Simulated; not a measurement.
# Band structure of 1T-MgF₂ bilayer in an electric field

1T-MgF₂ bilayer; a = 3.094 Å in the plane. A PBE calculation by the program (a plane-wave cutoff of 420 eV and 18 × 18 × 1 k-points). The field stands at right angles to the layer. Each panel has its zero at its own valence-band top.

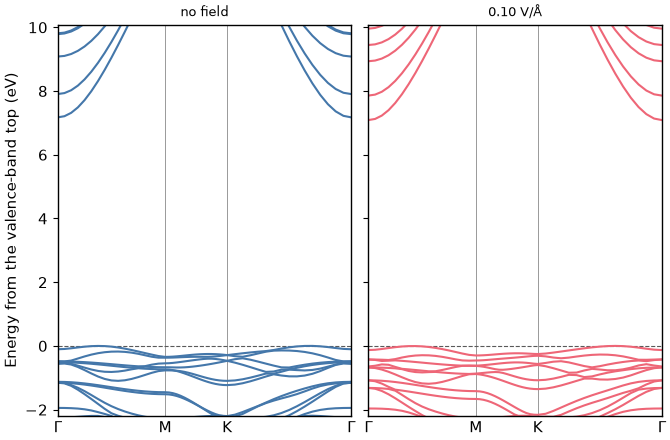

| field | gap on the path (eV) | smallest vertical gap (eV) | valence top | conduction bottom |
| --- | --- | --- | --- | --- |
| no field | 7.17 | 7.28 | between Γ and K (about 31 % of the way from Γ) | Γ |
| 0.10 V/Å | 7.09 | 7.22 | between Γ and K (about 37 % of the way from Γ) | Γ |

The gap on this path is largest with no field, 7.17 eV, and smallest with 0.10 V/Å, 7.09 eV. PBE as a rule gives too small a gap, so the measured one is probably larger.

What the underlying runs cost (PBE-D3(BJ), MgF2, 6 atoms, k-mesh 18×18×1, cutoff 420 eV), all on 2 threads of Intel Xeon Platinum 8375C at 2.90GHz (Ice Lake), shared host:

| run | wall time |
| --- | --- |
| SCF, bands and DOS | 27 s |
| SCF and bands (altered settings) | 49 s |
